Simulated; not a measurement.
**BH3 (borane): CCSDT(Q)/B/6-311G(d,p)**

Aim: the energy difference between two shapes of BH3 (borane) at CCSDT(Q)/B/6-311G**, from 2 runs. 

Program for the calculation: unnamed code.

### 1 The structure to begin with

The species is BH3 (4 atoms), typed as a singlet with charge 0. SMILES: `B`. The shape is that of a PBE0-D4/def2-TZVP optimisation.

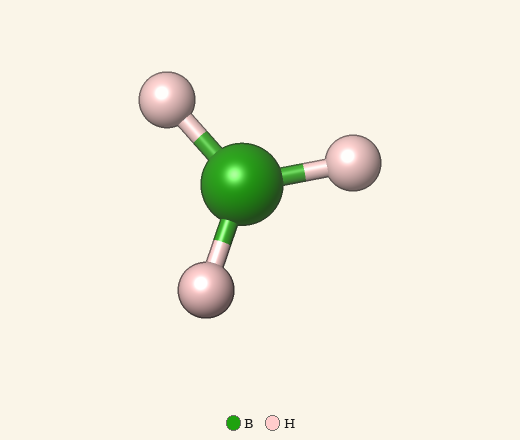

Viewed from a chosen angle; boron green, hydrogen pink.

### 2 The energy at CCSDT(Q)/B/6-311G(d,p)

Input file job.yaml:

```yaml
crystal:
  periodic: [false, false, false]
  atoms:
    - {symbol: B, position_ang: [0.013900, -0.015100, -0.005100]}
    - {symbol: H, position_ang: [0.982200, 0.381700, 0.568800]}
    - {symbol: H, position_ang: [-0.276200, -1.171800, 0.043000]}
    - {symbol: H, position_ang: [-0.664400, 0.744900, -0.626900]}
basis:
  gaussian: {orbitals: 6-311G_st__st_.json}
magnetization: {spin_polarized: false}
hamiltonian: {pseudopotentials: {relativity: none}}
correlation: {method: ccsdt_q_b, electrons: outside_noble_gas}
```

The basis set 6-311G** is read from a file made from the Basis Set Exchange's data (not shown).

Launch:

```console
$ dft run job.yaml --threads 1 --pin off --max-ram 2610MiB --events-out events.jsonl --progress --plain --runs-dir runs
```

The program printed:

```text
Warning: RAYON_NUM_THREADS=1 ignored (pool sized by the plan → 1); use --threads N
Functional definition: HF
  name "HF"
  exchange = exact_x
  correlation = 0
575 factors; integrals over basis functions are off by at most 1.9e-7 eV
mean field evaluation 1: about -717.9000 eV, gradient 9.5e0 eV
mean field evaluation 2: about -717.9000 eV, gradient 9.5e0 eV
mean field evaluation 4: about -718.2978 eV, gradient 1.5e-1 eV
mean field evaluation 8: about -718.2979 eV, gradient 1.1e-4 eV
mean field -718.29791751 eV, -26.3969615889 hartree, gradient 2.5e-6 eV, S^2 0.000000; 0 other end points of the search recorded, 0 dependent functions left out
1 core orbitals not correlated: weight in the atoms' cores, before any rotation towards them, 1.000 or more for the frozen orbitals, at most 0.000 for the correlated occupied ones
reference -718.29791751 eV, -26.3969615889 hartree; 3, 3 occupied and 32, 32 virtual orbitals, 575 factors
second order -2.65832136 eV of doubles, -0.00000000 eV of singles
cycle   1  -3.12739411 eV  change   -4.7e-1 eV  update   4.6e-2
cycle   2  -3.33622344 eV  change   -2.1e-1 eV  update   1.6e-2
cycle   3  -3.34195770 eV  change   -5.7e-3 eV  update   3.1e-3
cycle   4  -3.34335377 eV  change   -1.4e-3 eV  update   1.2e-3
cycle   5  -3.34305971 eV  change    2.9e-4 eV  update   3.7e-4
cycle   6  -3.34307185 eV  change   -1.2e-5 eV  update   1.2e-4
cycle   7  -3.34314738 eV  change   -7.6e-5 eV  update   3.6e-5
cycle   8  -3.34314682 eV  change    5.6e-7 eV  update   8.6e-6
cycle   9  -3.34314224 eV  change    4.6e-6 eV  update   1.8e-6
cycle  10  -3.34314254 eV  change   -2.9e-7 eV  update   4.4e-7
perturbative correction -0.00084786 eV, -0.0000311585 hartree
Total energy: -721.64190792 eV, -26.5198509695 hartree
```

It took 1.4 s on 1 thread of Arm Neoverse V1, shared host.

### 3 The distorted shape

Input file job.yaml:

```yaml
crystal:
  periodic: [false, false, false]
  atoms:
    - {symbol: B, position_ang: [0.038884, -0.050542, -0.015119]}
    - {symbol: H, position_ang: [0.956423, 0.360077, 0.531244]}
    - {symbol: H, position_ang: [-0.291717, -1.145659, 0.051186]}
    - {symbol: H, position_ang: [-0.670565, 0.738467, -0.677224]}
basis:
  gaussian: {orbitals: 6-311G_st__st_.json}
magnetization: {spin_polarized: false}
hamiltonian: {pseudopotentials: {relativity: none}}
correlation: {method: ccsdt_q_b, electrons: outside_noble_gas}
```

The basis set 6-311G** is read from a file made from the Basis Set Exchange's data (not shown).

Launch:

```console
$ dft run job.yaml --threads 1 --pin off --max-ram 2610MiB --events-out events.jsonl --progress --plain --runs-dir runs
```

The program printed, cut to the lines that bear on the results:

```text
Warning: RAYON_NUM_THREADS=1 ignored (pool sized by the plan → 1); use --threads N
[... 2 set-up lines as earlier in the session ...]
[...]
576 factors; integrals over basis functions are off by at most 2.3e-7 eV
[...]
mean field -718.20123338 eV, -26.3934085126 hartree, gradient 1.8e-6 eV, S^2 0.000000; 0 other end points of the search recorded, 0 dependent functions left out
1 core orbitals not correlated: weight in the atoms' cores, before any rotation towards them, 1.000 or more for the frozen orbitals, at most 0.000 for the correlated occupied ones
reference -718.20123338 eV, -26.3934085126 hartree; 3, 3 occupied and 32, 32 virtual orbitals, 576 factors
second order -2.65691754 eV of doubles, -0.00000000 eV of singles
cycle   1  -3.12537041 eV  change   -4.7e-1 eV  update   4.5e-2
[...]
cycle  10  -3.33923732 eV  change   -3.2e-7 eV  update   6.2e-7
perturbative correction -0.00084788 eV, -0.0000311591 hartree
Total energy: -721.54131859 eV, -26.5161543799 hartree
```

Wall time 1.4 s (1 thread of Arm Neoverse V1, shared host).

### 4 Summary of results

At CCSDT(Q)/B/6-311G**, 1 core orbital frozen:

```
                                                   quantity         value
                                  first shape: total energy  -26.51985 Eh
    first shape: correlation energy (1 core orbital frozen)    -122.9 mEh
                                 first shape: T1 diagnostic         0.005
                              distorted shape: total energy  -26.51615 Eh
distorted shape: correlation energy (1 core orbital frozen)    -122.7 mEh
                             distorted shape: T1 diagnostic         0.005
                     energy change with the atoms displaced      0.101 eV
```

What this shows: With the atoms displaced the energy rises by 0.10 eV (9.7 kJ/mol). The first shape isn't relaxed at this level, so the change isn't measured from a minimum.
